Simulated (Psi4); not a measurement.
## Run report: AlHO2, polarizability calculation

The run: polarizability calculation of AlHO2. Method and program: B3LYP/6-31G*, RKS (Psi4 1.11).

The geometry comes from this level: GFN2-xTB.

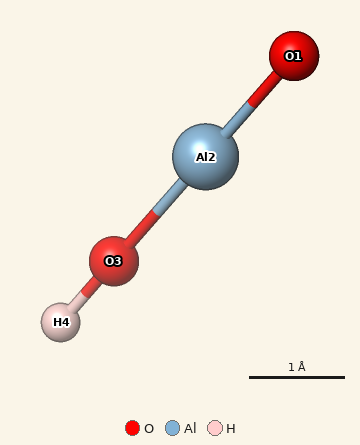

Figure 1. The input geometry (ball-and-stick view, seen at an oblique angle; atoms are numbered from 1 in the order of the input). Sticks mark near contacts.

Input file (alho2.inp):
```
memory 1600 MB

molecule geom {
  0 1
  O     -3.03457890    -2.65268415    -1.23058965
  Al    -0.89576798    -0.78436862    -0.36156130
  O      1.32044613     1.15091880     0.53876092
  H      2.60990075     2.28613397     1.05339003
  units bohr
  symmetry c1
}

set {
  puream               true
  scf_type             pk
  dft_radial_points    99
  dft_spherical_points 590
}

properties('b3lyp/6-31G*', properties=['dipole_polarizabilities'])
```

Run on 1 thread of Intel Xeon (Granite Rapids), 16 GiB of memory available, shared host.

Command:
```bash
psi4 alho2.inp alho2.out -n 1
```

The program's output:
```
Psi4 1.11 release

   => Loading Basis Set <=

    Name: 6-31G*
    Role: ORBITAL
    Keyword: BASIS

         ---------------------------------------------------------
                                   SCF
                              RKS Reference
                        1 Threads,   1525 MiB Core
         ---------------------------------------------------------

  ==> Geometry <==

    Molecular point group: c1
    Full point group: C1

    Geometry (in Bohr), charge = 0, multiplicity = 1:

       Center              X                  Y                   Z               Mass
    ------------   -----------------  -----------------  -----------------  -----------------
         O           -2.218357807734    -1.937768599300    -0.901148924795    15.994914619570
         AL          -0.079546887734    -0.069453069300    -0.032120574795    26.981538530000
         O            2.136667222266     1.865834350700     0.868201645205    15.994914619570
         H            3.426121842266     3.001049520700     1.382830755205     1.007825032230

  Running in c1 symmetry.

  Rotational constants: A = 415612.22207  B =      0.19069  C =      0.19069 [cm^-1]
  Rotational constants: A = 12459740962.83307  B =   5716.86751  C =   5716.86491 [MHz]
  Nuclear repulsion =   87.552351018068592

  Charge       = 0
  Multiplicity = 1
  Electrons    = 30
  Nalpha       = 15
  Nbeta        = 15

  ==> Algorithm <==

  SCF Algorithm Type is PK.
  DIIS enabled.
  MOM disabled.
  Fractional occupation disabled.
  Guess Type is SAD.
  Energy threshold   = 1.00e-06
  Density threshold  = 1.00e-06
  Integral threshold = 1.00e-12

  ==> Primary Basis <==

  Basis Set: 6-31G*
    Blend: 6-31G*
    Number of shells: 22
    Number of basis functions: 48
    Number of Cartesian functions: 51
    Spherical Harmonics?: true
    Max angular momentum: 2

  ==> DFT Potential <==

   => LibXC <=

    Version 7.1.2

   => Composite Functional: B3LYP <=

    B3LYP Hyb-GGA Exchange-Correlation Functional

    Deriv               =              1
    GGA                 =           TRUE
    Meta                =          FALSE

    Exchange Hybrid     =           TRUE
    MP2 Hybrid          =          FALSE

   => Exchange Functionals <=

    0.0800   Slater exchange
    0.7200         Becke 88

   => Exact (HF) Exchange <=

    0.2000               HF

   => Correlation Functionals <=

    0.1900   Vosko, Wilk & Nusair (VWN5_RPA)
    0.8100   Lee, Yang & Parr

   => LibXC Density Thresholds  <==

    XC_HYB_GGA_XC_B3LYP:  1.00E-15

   => Molecular Quadrature <=

    Radial Scheme          =       TREUTLER
    Pruning Scheme         =           NONE
    Nuclear Scheme         =       TREUTLER

    Blocking Scheme        =         OCTREE
    BS radius alpha        =              1
    Pruning alpha          =              1
    Radial Points          =             99
    Spherical Points       =            590
    Total Points           =         224679
    Total Blocks           =           1698
    Max Points             =            256
    Max Functions          =             47
    Weights Tolerance      =       1.00E-15

  ==> Integral Setup <==

  Using in-core PK algorithm.
   Calculation information:
      Number of atoms:                   4
      Number of AO shells:              22
      Number of primitives:             61
      Number of atomic orbitals:        51
      Number of basis functions:        48

      Integral cutoff                 1.00e-12
      Number of threads:                 1

  Performing in-core PK
  Using 1384152 doubles for integral storage.
  We computed 29690 shell quartets total.
  Whereas there are 32131 unique shell quartets.

  ==> DiskJK: Disk-Based J/K Matrices <==

    J tasked:                  Yes
    K tasked:                  Yes
    wK tasked:                  No
    Memory [MiB]:              886
    Schwarz Cutoff:          1E-12

  Cached 100.0% of DFT collocation blocks in 0.252 [GiB].

  Minimum eigenvalue in the overlap matrix is 1.0232779126E-02.
  Reciprocal condition number of the overlap matrix is 2.8502018171E-03.
    Using symmetric orthogonalization.

  ==> Pre-Iterations <==

  SCF Guess: Superposition of Atomic Densities via on-the-fly atomic UHF (no occupation information).

   -------------------------
    Irrep   Nso     Nmo
   -------------------------
     A         48      48
   -------------------------
    Total      48      48
   -------------------------

  ==> Iterations <==

                        Total Energy        Delta E     RMS |[F,P]|

   @RKS iter SAD:  -392.74948110957388   -3.92749e+02   0.00000e+00
   @RKS iter   1:  -392.91579556058753   -1.66314e-01   2.43407e-02 ADIIS/DIIS
   @RKS iter   2:  -387.98526046544708    4.93054e+00   5.23080e-02 ADIIS/DIIS
   @RKS iter   3:  -393.16789111608057   -5.18263e+00   1.79844e-02 ADIIS/DIIS
   @RKS iter   4:  -393.42942814205315   -2.61537e-01   8.33223e-03 ADIIS/DIIS
   @RKS iter   5:  -393.48897737032752   -5.95492e-02   3.94068e-04 ADIIS/DIIS
   @RKS iter   6:  -393.48923475930548   -2.57389e-04   1.61153e-04 ADIIS/DIIS
   @RKS iter   7:  -393.48925496821334   -2.02089e-05   6.52442e-05 DIIS
   @RKS iter   8:  -393.48925898841316   -4.02020e-06   1.67162e-05 DIIS
   @RKS iter   9:  -393.48925927116375   -2.82751e-07   8.02563e-07 DIIS
  Energy and wave function converged.

  ==> Post-Iterations <==

   Electrons on quadrature grid:
      Ntotal   =   30.0000000993 ; deviation = 9.929e-08

    Orbital Energies [Eh]
    ---------------------

    Doubly Occupied:

       1A    -56.046374     2A    -19.164742     3A    -19.073489
       4A     -4.150160     5A     -2.703816     6A     -2.703816
       7A     -2.698938     8A     -1.011889     9A     -0.849121
      10A     -0.577336    11A     -0.365136    12A     -0.365135
      13A     -0.299092    14A     -0.255108    15A     -0.255108

    Virtual:

      16A     -0.080026    17A      0.015092    18A      0.015093
      19A      0.064456    20A      0.133390    21A      0.193565
      22A      0.197283    23A      0.197285    24A      0.469245
      25A      0.469245    26A      0.530636    27A      0.601761
      28A      0.601764    29A      0.816685    30A      0.917060
      31A      0.917065    32A      1.003764    33A      1.052755
      34A      1.052755    35A      1.257860    36A      1.312144
      37A      1.486494    38A      1.762609    39A      1.762609
      40A      1.812802    41A      1.812962    42A      1.890607
      43A      1.890607    44A      1.959708    45A      2.216478
      46A      2.216517    47A      2.455922    48A      2.948142

    Final Occupation by Irrep:
              A
    DOCC [    15 ]
    NA   [    15 ]
    NB   [    15 ]

  @RKS Final Energy:  -393.48925927116375

   => Energetics <=

    Nuclear Repulsion Energy =             87.5523510180685918
    One-Electron Energy =                -720.0507791485754296
    Two-Electron Energy =                 268.3479654488676829
    DFT Exchange-Correlation Energy =     -29.3387965895246161
    Empirical Dispersion Energy =           0.0000000000000000
    VV10 Nonlocal Energy =                  0.0000000000000000
    Total Energy =                       -393.4892592711637462

Computation Completed

Properties will be evaluated at   0.000000,   0.000000,   0.000000 [a0]

Properties computed using the B3LYP density matrix

 Multipole Moments:

 ------------------------------------------------------------------------------------
     Multipole            Electronic (a.u.)      Nuclear  (a.u.)        Total (a.u.)
 ------------------------------------------------------------------------------------

 L = 1.  Multiply by 2.5417464519 to convert [e a0] to [Debye]
 Dipole X            :         -0.2139778            1.7384876            1.5245098
 Dipole Y            :         -0.1874512            1.5226856            1.3352344
 Dipole Z            :         -0.0857456            0.7016850            0.6159394
 Magnitude           :                                                    2.1181035

 ------------------------------------------------------------------------------------

         ---------------------------------------------------------
                       CPSCF Linear Response Solver
         ---------------------------------------------------------

   ==> Requested Responses <==

    Dipole polarizabilities

   ==> Coupled-Perturbed RKS Solver <==

    Maxiter             =         100
    Convergence         =   1.000E-06
    Number of equations =           3
   -----------------------------------------------------
     Iter   Residual RMS      Max RMS  Remain  Time [s]
   -----------------------------------------------------
    Guess      3.121e+00    3.438e+00       3         0
        1      1.792e+00    1.831e+00       3         1
        2      3.761e-01    3.932e-01       3         1
        3      1.645e-01    1.753e-01       3         2
        4      4.730e-02    5.161e-02       3         3
        5      6.756e-03    7.110e-03       3         3
        6      1.587e-03    1.732e-03       3         4
        7      2.250e-04    2.294e-04       3         4
        8      3.019e-05    3.197e-05       3         5
        9      5.973e-06    6.606e-06       3         5
       10      1.088e-06    1.216e-06       2         6
       11      3.751e-07    1.385e-07       0         6
   -----------------------------------------------------

    Solver has converged.

   ==> Response Properties <==

    => Dipole polarizabilities <=

              X          Y          Z
    ----- ---------- ---------- ----------
      X     29.05463    5.68572    2.64290
      Y      5.68572   27.51463    2.30905
      Z      2.64289    2.30904   23.62036

	total time  =          9 seconds =       0.15 minutes

    Psi4 run time: 0:00:09.74
```

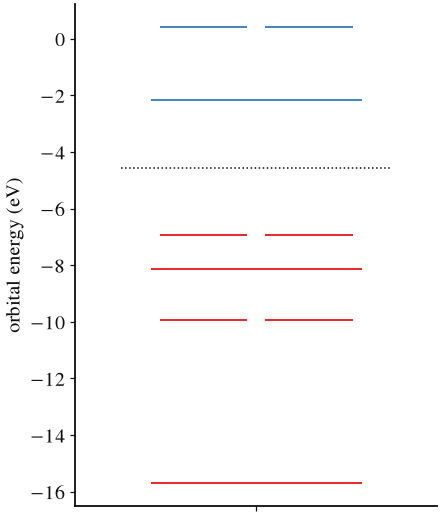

Figure 2. Orbital energies near the frontier; the dotted line parts filled from empty levels, and levels within 0.02 eV of each other stand side by side. Highest filled −6.94 eV, lowest empty −2.18 eV, 4.76 eV apart.

Key numbers:

- outcome: converged
- total energy: −393.489259 hartree
- basis functions: 48
- HOMO: −6.94 eV
- LUMO: −2.18 eV
- dipole moment: 5.38 D
- wall time: 11 s
- peak memory: 0.47 GiB
